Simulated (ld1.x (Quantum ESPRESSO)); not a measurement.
# A PAW potential for antimony, from input to tests

Aim: build the potential from the settings below, then test how well it stands in for the atom: other configurations, scattering, ghost states and the plane-wave cutoff that it needs.

Method: ld1.x (Quantum ESPRESSO) 7.5, PBE, scalar-relativistic.

## Step 1: Settings

The settings as typed:

```json
{
 "element": "antimony (Sb, Z = 51)",
 "type": "PAW",
 "frozen core": "[Ar] 3d10",
 "valence charge": "23",
 "reference configuration": "4s2 4p6 4d10 5s2 5p3",
 "partial waves": "4s (bound): rcut 1.35, rcutus 1.45 bohr; 5s (bound): rcut 1.35, rcutus 1.45 bohr; 4p (bound): rcut 1.35, rcutus 1.55 bohr; 5p (bound): rcut 1.35, rcutus 1.55 bohr; 4d (bound): rcut 1.00, rcutus 1.10 bohr; 4d channel at 2.9 Ry: rcut 1.00, rcutus 1.10 bohr",
 "local potential": "all-electron potential smoothed inside 1.25 bohr (lloc = -1)",
 "core correction": "not asked for",
 "augmentation charge": "BESSEL, radius 0.90 bohr"
}
```

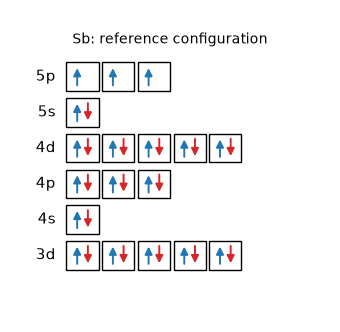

The outer shells as boxes. The arrows follow Hund's rule for the drawing; the calculation itself is spin-unpolarised.

The nodes and maxima of the atom's own shells, from an earlier all-electron run, set the scale for the radii.

All-electron outer shells of the reference configuration (PBE, scalar-relativistic, ld1.x):

```json
{"shell": "3p", "level (eV)": "-750.40", "outermost node (bohr)": "0.13", "outermost maximum (bohr)": "0.29"}
{"shell": "3d", "level (eV)": "-515.87", "outermost node (bohr)": "–", "outermost maximum (bohr)": "0.24"}
{"shell": "4s", "level (eV)": "-148.83", "outermost node (bohr)": "0.39", "outermost maximum (bohr)": "0.73"}
{"shell": "4p", "level (eV)": "-101.79", "outermost node (bohr)": "0.39", "outermost maximum (bohr)": "0.76"}
{"shell": "4d", "level (eV)": "-33.51", "outermost node (bohr)": "0.38", "outermost maximum (bohr)": "0.84"}
{"shell": "5s", "level (eV)": "-12.83", "outermost node (bohr)": "0.95", "outermost maximum (bohr)": "1.90"}
{"shell": "5p", "level (eV)": "-4.83", "outermost node (bohr)": "1.04", "outermost maximum (bohr)": "2.35"}
```

## Step 2: Generation

Sb.in

```
 &input
   title='Sb', zed=51., rel=1, dft='PBE', iswitch=3,
   config='[Kr] 4d10 5s2 5p3',
   nld=3, rlderiv=1.70, eminld=-13.0, emaxld=5.0, deld=0.04
 /
 &inputp
   pseudotype=3, lpaw=.true., tm=.true., lloc=-1, rcloc=1.25,
   nlcc=.false.,
   which_augfun='BESSEL', rmatch_augfun=0.90,
   file_pseudopw='Sb.UPF', file_wfcaegen='ae.wfc', file_wfcncgen='nc.wfc', file_beta='beta', file_chi='chi', file_wfcusgen='us.wfc'
 /
6
4S  1  0   2.00   0.00  1.35  1.45  0.0
5S  2  0   2.00   0.00  1.35  1.45  0.0
4P  2  1   6.00   0.00  1.35  1.55  0.0
5P  3  1   3.00   0.00  1.35  1.55  0.0
4D  3  2  10.00   0.00  1.00  1.10  0.0
4D  3  2   0.00   2.90  1.00  1.10  0.0
 &test
   configts(1)='4s2 4p6 4d10 5s2 5p3'
 /
```

Started as:

```
$ ld1.x < Sb.in > Sb.out
```

What the program wrote to Sb.out (without the banner and most projector matrices):

```text
     Program LD1 v.7.5
     --------------------------- All-electron run ----------------------------

     Sb
     scalar relativistic calculation

     atomic number is 51.00
     dft =PBE   lsd =0 sic =0 latt =0  beta=0.20 tr2=1.0E-14
     Exchange-correlation= PBE
                           (   1   4   3   4   0   0   0)
     mesh =1243 r(mesh) =  98.80758 a.u. xmin = -7.00 dx = 0.01250
     1 Ry =  13.60569312 eV, c = 137.03599908

     n l     nl                  e(Ry)          e(Ha)          e(eV)
     1 0     1S 1( 2.00)     -2227.4355     -1113.7177    -30305.8032
     2 0     2S 1( 2.00)      -338.9497      -169.4749     -4611.6462
     2 1     2P 1( 6.00)      -304.2841      -152.1420     -4139.9956
     3 0     3S 1( 2.00)       -66.4523       -33.2262      -904.1302
     3 1     3P 1( 6.00)       -55.1533       -27.5766      -750.3986
     4 0     4S 1( 2.00)       -10.9391        -5.4696      -148.8341
     4 1     4P 1( 6.00)        -7.4812        -3.7406      -101.7871
     3 2     3D 1(10.00)       -37.9157       -18.9579      -515.8696
     4 2     4D 1(10.00)        -2.4628        -1.2314       -33.5079
     5 0     5S 1( 2.00)        -0.9430        -0.4715       -12.8305
     5 1     5P 1( 3.00)        -0.3548        -0.1774        -4.8278

     final scf error:  9.3E-15 reached in  25 iterations

     Etot =  -12962.908074 Ry,   -6481.454037 Ha, -176369.349231 eV

     Ekin =   13558.029935 Ry,    6779.014967 Ha,  184466.394641 eV
     Encl =  -31351.634012 Ry,  -15675.817006 Ha, -426560.711266 eV
     Eh   =    5170.905808 Ry,    2585.452904 Ha,   70353.757593 eV
     Exc  =    -340.209805 Ry,    -170.104902 Ha,   -4628.790199 eV

     normalization and overlap integrals

     s(1S/1S) =  1.000000  <r> =   0.0284  <r2> =    0.0011  r(max) =   0.0184
     s(2S/2S) =  1.000000  <r> =   0.1226  <r2> =    0.0177  r(max) =   0.1034
     s(2P/2P) =  1.000000  <r> =   0.1071  <r2> =    0.0140  r(max) =   0.0826
     s(3S/3S) =  1.000000  <r> =   0.3305  <r2> =    0.1249  r(max) =   0.2991
     s(3P/3P) =  1.000000  <r> =   0.3288  <r2> =    0.1254  r(max) =   0.2918
     s(4S/4S) =  1.000000  <r> =   0.7908  <r2> =    0.7072  r(max) =   0.7266
     s(4P/4P) =  1.000000  <r> =   0.8523  <r2> =    0.8293  r(max) =   0.7639
     s(3D/3D) =  1.000000  <r> =   0.3054  <r2> =    0.1106  r(max) =   0.2449
     s(4D/4D) =  1.000000  <r> =   1.0302  <r2> =    1.2548  r(max) =   0.8442
     s(5S/5S) =  1.000000  <r> =   2.2266  <r2> =    5.6485  r(max) =   1.9025
     s(5P/5P) =  1.000000  <r> =   2.9196  <r2> =    9.9411  r(max) =   2.3530

     ------------------------ End of All-electron run ------------------------

     --------------------- Generating PAW atomic setup --------------------

      Generating local potential from pseudized AE potential:
      Matching radius rcloc =   1.2500

      Local pseudo, rcloc= 1.244 Estimated cut-off energy=    16.18 Ry

      Computing core charge for PAW:

       r > 0.51 : true rho core
       r < 0.51 : rho core = a sin(br)/r    a=  65.94  b=   5.27

      Integrated core pseudo-charge :   8.18
      Wfc-us  4S rcutus= 1.445  Estimated cut-off energy=    27.40 Ry
      Wfc-us  5S rcutus= 1.445  Estimated cut-off energy=    55.95 Ry
      Wfc-us  4P rcutus= 1.558  Estimated cut-off energy=    36.31 Ry
      Wfc-us  5P rcutus= 1.558  Estimated cut-off energy=    68.09 Ry
      Wfc-us  4D rcutus= 1.098  Estimated cut-off energy=    95.38 Ry
      Wfc-us  4D rcutus= 1.098  Estimated cut-off energy=   122.98 Ry

     Required augmentation: BESSEL   radius:    0.900000
     Suggested rho cutoff for augmentation: 119.90 Ry

     Estimated PAW energy = -773.048085 Ryd

     The PAW screened D coefficients
    10.79984    11.18420     0.00000     0.00000     0.00000     0.00000
    11.18420     7.74589     0.00000     0.00000     0.00000     0.00000
     0.00000     0.00000    -2.31572     3.10190     0.00000     0.00000
     0.00000     0.00000     3.10190     2.15245     0.00000     0.00000
     0.00000     0.00000     0.00000     0.00000    -1.07942    -0.81731
     0.00000     0.00000     0.00000     0.00000    -0.81731    -0.59875

     The PAW descreened D coefficients (US)
     4.15757    -1.39869     0.00000     0.00000     0.00000     0.00000
    -1.39869    -3.10818     0.00000     0.00000     0.00000     0.00000
     0.00000     0.00000     9.33845    -4.35631     0.00000     0.00000
     0.00000     0.00000    -4.35631    -7.62811     0.00000     0.00000
     0.00000     0.00000     0.00000     0.00000    -0.72832    -0.39390
     0.00000     0.00000     0.00000     0.00000    -0.39390    -0.16845

     ------------------- End of pseudopotential generation -------------------

     [... the all-electron block is printed once more ...]


     Computing logarithmic derivative in   1.68952
     Computing logarithmic derivative in   1.68952
     Computing the partial wave expansion
     R is outside the sphere for l=    0 j= 0.00
     R is outside the sphere for l=    0 j= 0.00
     R is outside the sphere for l=    1 j= 0.00
     R is outside the sphere for l=    1 j= 0.00
     R is outside the sphere for l=    2 j= 0.00
     R is outside the sphere for l=    2 j= 0.00

     ---------------------- Testing the pseudopotential ----------------------

     Sb
     scalar relativistic calculation

     atomic number is 51.00   valence charge is 23.00
     dft = SLA  PW   PBX  PBC   lsd =0 sic =0 latt =0  beta=0.20 tr2=1.0E-14
     mesh =1243 r(mesh) =  98.80758 xmin = -7.00 dx = 0.01250

     n l     nl             e AE (Ry)        e PS (Ry)    De AE-PS (Ry)
     1 0     4S   1( 2.00)      -10.93910      -10.93888       -0.00022
     2 1     4P   1( 6.00)       -7.48121       -7.48101       -0.00020
     3 2     4D   1(10.00)       -2.46278       -2.46265       -0.00013
     2 0     5S   1( 2.00)       -0.94302       -0.94299       -0.00004
     3 1     5P   1( 3.00)       -0.35484       -0.35482       -0.00002

     eps = 2.0E-15  iter = 10

     Etot =  -12962.908074 Ry,   -6481.454037 Ha, -176369.349231 eV
     Etotps =  -773.048277 Ry,    -386.524138 Ha,  -10517.857625 eV

     Ekin =     622.794375 Ry,     311.397188 Ha,    8473.549146 eV
     Encl =   -1454.689163 Ry,    -727.344581 Ha,  -19792.054341 eV
     Ehrt =     399.056840 Ry,     199.528420 Ha,    5429.444899 eV
     Ecxc =    -340.210329 Ry,    -170.105164 Ha,   -4628.797329 eV

     ---------------------- End of pseudopotential test ----------------------
```

It took 2.4 s on 1 thread, shared host. This counts the later configuration tests of the new file too.

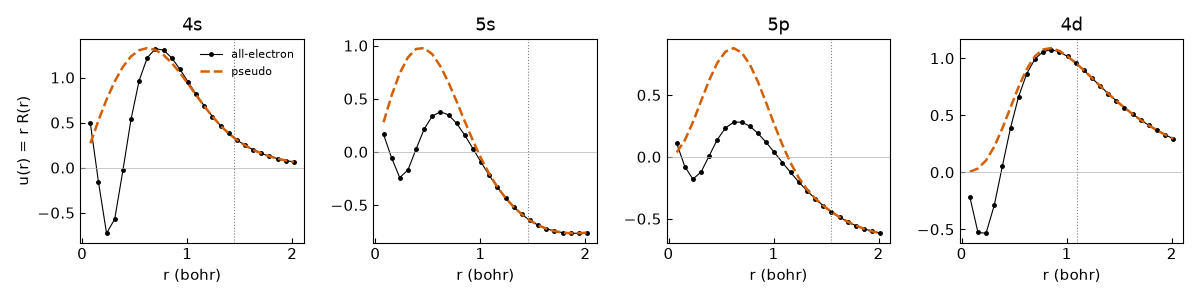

Bound waves of the atom and their pseudo partners (4s, 5s, 5p, 4d), with the matching radii dotted. The curves join 26 sampled radii, too few to resolve the innermost nodes.

## Step 3: Testing the new file in other configurations

Sb.test.in

```
 &input
   title='Sb', zed=51., rel=1, dft='PBE', iswitch=2,
   config='[Kr] 4d10 5s2 5p3'
 /
 &test
   file_pseudo='Sb.UPF', nconf=8,
   configts(1)='4s2 4p6 4d10 5s2 5p3',
   configts(2)='4s2 4p6 4d10 5s2 5p2',
   configts(3)='4s2 4p6 4d10 5s2 5p1',
   configts(4)='4s2 4p6 4d10 5s2 5p0',
   configts(5)='4s2 4p6 4d10 5s1 5p0',
   configts(6)='4s2 4p6 4d10 5s1 5p4',
   configts(7)='4s2 4p6 4d10 5s1 5p3',
   configts(8)='4s2 4p6 4d10 5s0 5p5'
 /
```

Started as:

```
$ ld1.x < Sb.test.in > Sb.test.out
```

Sb.test.out, the pseudopotential blocks:

```text
     ---------------------- Testing the pseudopotential ----------------------

     Sb
     scalar relativistic calculation

     atomic number is 51.00   valence charge is 23.00
     dft =SLA  PW   PBX  PBC   lsd =0 sic =0 latt =0  beta=0.20 tr2=1.0E-14
     mesh =1243 r(mesh) =  98.80758 xmin = -7.00 dx = 0.01250

     n l     nl             e AE (Ry)        e PS (Ry)    De AE-PS (Ry)
     1 0     4S   1( 2.00)      -10.93910      -10.93888       -0.00022
     2 1     4P   1( 6.00)       -7.48121       -7.48101       -0.00020
     3 2     4D   1(10.00)       -2.46278       -2.46265       -0.00013
     2 0     5S   1( 2.00)       -0.94302       -0.94299       -0.00004
     3 1     5P   1( 3.00)       -0.35484       -0.35482       -0.00002

     eps = 2.1E-15  iter = 10

     Etot =  -12962.908074 Ry,   -6481.454037 Ha, -176369.349231 eV
     Etotps =  -773.048277 Ry,    -386.524138 Ha,  -10517.857625 eV

     Ekin =     622.794375 Ry,     311.397188 Ha,    8473.549146 eV
     Encl =   -1454.689163 Ry,    -727.344581 Ha,  -19792.054341 eV
     Ehrt =     399.056840 Ry,     199.528420 Ha,    5429.444899 eV
     Ecxc =    -340.210329 Ry,    -170.105164 Ha,   -4628.797329 eV

     ---------------------- End of pseudopotential test ----------------------

     ---------------------- Testing the pseudopotential ----------------------

     Sb
     [...]
     n l     nl             e AE (Ry)        e PS (Ry)    De AE-PS (Ry)
     1 0     4S   1( 2.00)      -11.56579      -11.56727        0.00147
     2 1     4P   1( 6.00)       -8.10774       -8.10925        0.00152
     3 2     4D   1(10.00)       -3.08747       -3.08774        0.00026
     2 0     5S   1( 2.00)       -1.51689       -1.51765        0.00076
     3 1     5P   1( 2.00)       -0.88146       -0.88056       -0.00090

     eps = 4.2E-15  iter = 19

     Etot =  -12962.296789 Ry,   -6481.148394 Ha, -176361.032276 eV
     Etotps =  -772.437289 Ry,    -386.218644 Ha,  -10509.544707 eV
     dEtot_ae =       0.611285 Ry
     dEtot_ps =       0.610988 Ry,   Delta E=       0.000297 Ry

     [...]
     ---------------------- End of pseudopotential test ----------------------

     ---------------------- Testing the pseudopotential ----------------------

     Sb
     [...]
     n l     nl             e AE (Ry)        e PS (Ry)    De AE-PS (Ry)
     1 0     4S   1( 2.00)      -12.29454      -12.29807        0.00354
     2 1     4P   1( 6.00)       -8.83594       -8.83962        0.00368
     3 2     4D   1(10.00)       -3.81151       -3.81172        0.00020
     2 0     5S   1( 2.00)       -2.16204       -2.16370        0.00165
     3 1     5P   1( 1.00)       -1.47592       -1.47239       -0.00353

     eps = 3.0E-15  iter = 22

     Etot =  -12961.123165 Ry,   -6480.561582 Ha, -176345.064311 eV
     Etotps =  -771.265547 Ry,    -385.632774 Ha,  -10493.602355 eV
     dEtot_ae =       1.784909 Ry
     dEtot_ps =       1.782729 Ry,   Delta E=       0.002179 Ry

     [...]
     ---------------------- End of pseudopotential test ----------------------

     ---------------------- Testing the pseudopotential ----------------------

     Sb
     [...]
     n l     nl             e AE (Ry)        e PS (Ry)    De AE-PS (Ry)
     1 0     4S   1( 2.00)      -13.10508      -13.11050        0.00542  !
     2 1     4P   1( 6.00)       -9.64541       -9.65116        0.00575  !
     3 2     4D   1(10.00)       -4.61393       -4.61319       -0.00074
     2 0     5S   1( 2.00)       -2.85948       -2.86200        0.00253
     3 1     5P   1( 0.00)       -2.12122       -2.11232       -0.00889  !

     eps = 9.2E-15  iter = 16

     Etot =  -12959.328843 Ry,   -6479.664422 Ha, -176320.651321 eV
     Etotps =  -769.476928 Ry,    -384.738464 Ha,  -10469.266945 eV
     dEtot_ae =       3.579230 Ry
     dEtot_ps =       3.571349 Ry,   Delta E=       0.007881 Ry

     [...]
     ---------------------- End of pseudopotential test ----------------------

     ---------------------- Testing the pseudopotential ----------------------

     Sb
     [...]
     n l     nl             e AE (Ry)        e PS (Ry)    De AE-PS (Ry)
     1 0     4S   1( 2.00)      -14.08643      -14.08929        0.00286
     2 1     4P   1( 6.00)      -10.62394      -10.62746        0.00352
     3 2     4D   1(10.00)       -5.57721       -5.57605       -0.00116
     2 0     5S   1( 1.00)       -3.65910       -3.66147        0.00237
     3 1     5P   1( 0.00)       -2.86151       -2.85408       -0.00743  !

     eps = 8.4E-15  iter = 16

     Etot =  -12956.073328 Ry,   -6478.036664 Ha, -176276.357778 eV
     Etotps =  -766.218208 Ry,    -383.109104 Ha,  -10424.929800 eV
     dEtot_ae =       6.834746 Ry
     dEtot_ps =       6.830069 Ry,   Delta E=       0.004677 Ry

     [...]
     ---------------------- End of pseudopotential test ----------------------

     ---------------------- Testing the pseudopotential ----------------------

     Sb
     [...]
     n l     nl             e AE (Ry)        e PS (Ry)    De AE-PS (Ry)
     1 0     4S   1( 2.00)      -11.04695      -11.03871       -0.00824  !
     2 1     4P   1( 6.00)       -7.58843       -7.58028       -0.00815  !
     3 2     4D   1(10.00)       -2.56549       -2.56110       -0.00439
     2 0     5S   1( 1.00)       -1.00144       -0.99798       -0.00347
     3 1     5P   1( 4.00)       -0.39734       -0.39800        0.00066

     eps = 7.9E-15  iter = 24

     Etot =  -12962.311861 Ry,   -6481.155930 Ha, -176361.237344 eV
     Etotps =  -772.453804 Ry,    -386.226902 Ha,  -10509.769406 eV
     dEtot_ae =       0.596213 Ry
     dEtot_ps =       0.594473 Ry,   Delta E=       0.001740 Ry

     [...]
     ---------------------- End of pseudopotential test ----------------------

     ---------------------- Testing the pseudopotential ----------------------

     Sb
     [...]
     n l     nl             e AE (Ry)        e PS (Ry)    De AE-PS (Ry)
     1 0     4S   1( 2.00)      -11.67488      -11.66867       -0.00621  !
     2 1     4P   1( 6.00)       -8.21613       -8.21004       -0.00609  !
     3 2     4D   1(10.00)       -3.19116       -3.18789       -0.00327
     2 0     5S   1( 1.00)       -1.57755       -1.57526       -0.00229
     3 1     5P   1( 3.00)       -0.92940       -0.93039        0.00099

     eps = 1.1E-15  iter = 20

     Etot =  -12961.654969 Ry,   -6480.827485 Ha, -176352.299875 eV
     Etotps =  -771.795959 Ry,    -385.897979 Ha,  -10500.818971 eV
     dEtot_ae =       1.253105 Ry
     dEtot_ps =       1.252318 Ry,   Delta E=       0.000787 Ry

     [...]
     ---------------------- End of pseudopotential test ----------------------

     ---------------------- Testing the pseudopotential ----------------------

     Sb
     [...]
     n l     nl             e AE (Ry)        e PS (Ry)    De AE-PS (Ry)
     1 0     4S   1( 2.00)      -11.14965      -11.12696       -0.02269  !
     2 1     4P   1( 6.00)       -7.69044       -7.66779       -0.02265  !
     3 2     4D   1(10.00)       -2.66291       -2.64948       -0.01343  !
     2 0     5S   1( 0.00)       -1.05555       -1.04548       -0.01008  !
     3 1     5P   1( 5.00)       -0.43686       -0.43786        0.00100

     eps = 1.7E-15  iter = 38

     Etot =  -12961.700416 Ry,   -6480.850208 Ha, -176352.918216 eV
     Etotps =  -771.848994 Ry,    -385.924497 Ha,  -10501.540553 eV
     dEtot_ae =       1.207657 Ry
     dEtot_ps =       1.199283 Ry,   Delta E=       0.008375 Ry

     [...]
     ---------------------- End of pseudopotential test ----------------------
```

The tests as a table, with energies relative to 4s2 4p6 4d10 5s2 5p3.

```tsv
valence configuration	charge	ΔE all-electron (eV)	error AE − PS (meV)
4s2 4p6 4d10 5s2 5p2	+1	8.317	+4.0
4s2 4p6 4d10 5s2 5p1	+2	24.285	+30
4s2 4p6 4d10 5s2 5p0	+3	48.698	+107
4s2 4p6 4d10 5s1 5p0	+4	92.991	+64
4s2 4p6 4d10 5s1 5p4	0	8.112	+24
4s2 4p6 4d10 5s1 5p3	+1	17.049	+11
4s2 4p6 4d10 5s0 5p5	0	16.431	+114
```

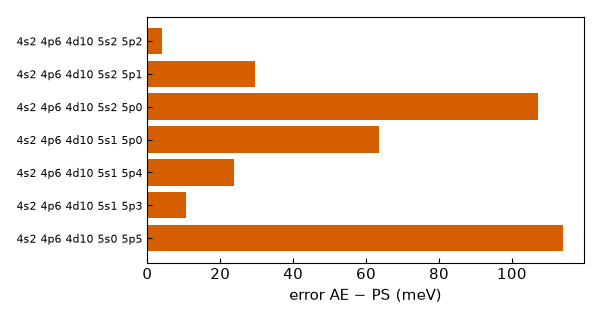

Error of the potential in each test configuration.

## Step 4: Scattering by logarithmic derivatives

Taken from the files of the generation run. The phase is arctan(r·u′/u) with u = r·R, unwrapped, with energies in Ry. A pole is an energy at which the radial function vanishes at the test radius. The pseudo phase is shifted by a multiple of π to meet the all-electron one at the reference energy. Levels narrower than the energy grid can be missing from the poles. Left out: p, where the overlap operator is not positive , so their phases aren't trusted. The last column is the largest difference on the grid between −1 and +1 Ry.

| channel | radius (bohr) | reference (Ry) | poles AE | poles PS | window around the reference with phases within 0.05 rad (Ry) | largest difference near zero (rad) |
| --- | --- | --- | --- | --- | --- | --- |
| s | 1.69 | -0.94 | -10.77 | -10.77 | the whole range | 0.001 |
| d | 1.69 | -2.46 | -1.61 | -1.60 | the whole range | 0.000 |

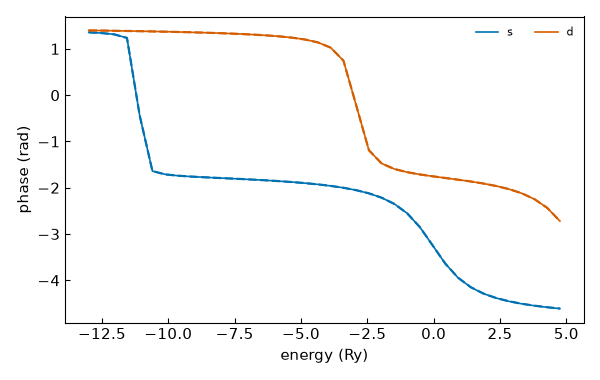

Phases by channel: all-electron solid, pseudo dashed.

## Step 5: Cutoff and ghost test in a Bessel basis

This step uses the generator's waves and projectors in a separate script. Basis: spherical Bessel functions vanishing at 20 bohr, q² up to the cutoff; potential fixed at the reference.

No cutoffs are read. The overlap operator is not positive in p (lowest eigenvalue -0.285), so the test is not defined there. The ghost test is not conclusive.

## Step 6: Summary of results

| quantity | value |
| --- | --- |
| cutoffs | not determined |
| bound ghosts | not determined |
| largest test error (AE − PS) | +114 meV, for 4s2 4p6 4d10 5s0 5p5 |
| largest phase difference near zero energy, channels read | 0.001 rad |
| lowest eigenvalue of the overlap (Bessel basis) | -0.285 (p) |

The overlap operator is not positive definite in p, so a plane-wave run would break down once the basis is large enough. By total energies transferability is poor: the largest error is 114 meV on 16.4 eV, for 4s2 4p6 4d10 5s0 5p5. No cutoffs are read. Ghosts could not be judged. Near zero energy the phases of the channels with partial waves that could be evaluated agree within 0.001 rad. All of this concerns the isolated atom, not yet a solid.
